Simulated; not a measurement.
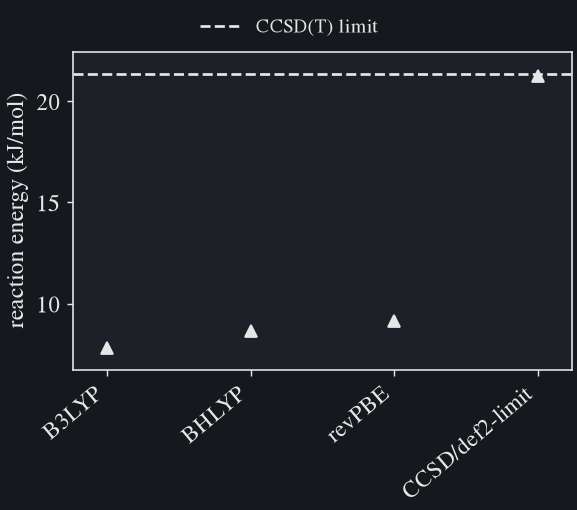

Electronic reaction energy of C₃H₉BO (CBOCC) + H₂O (O) → C₂H₇BO₂ (CBOCO) + CH₄ (C) (SMILES in brackets) at several levels (functionals in def2-TZVPP unless a basis is named), isolated molecules at PBE0-D4 triple-zeta geometries, minima by their frequencies, no zero-point or thermal terms. The line is frozen-core CCSD(T) at the basis limit (MP2 extrapolated from triple and quadruple zeta, plus CCSD(T) less MP2 in a smaller set). The limit lies 5.4 kJ/mol from CCSD(T)/def2-TZVPP, so the line itself is uncertain by a part of that.

### What range do the values span, the line included?

From 7.8 kJ/mol (B3LYP) to 21.4 kJ/mol (CCSD(T) limit).

### What do zero-point energy and temperature add?

Zero-point change 0.9 kJ/mol; at 298.15 K and 1 bar the CCSD(T) limit plus thermal terms gives an enthalpy of reaction of 21.4 and a free energy of 24.0 kJ/mol (harmonic PBE0-D4 modes, ideal gas).

Caveats: one conformer of each flexible molecule.
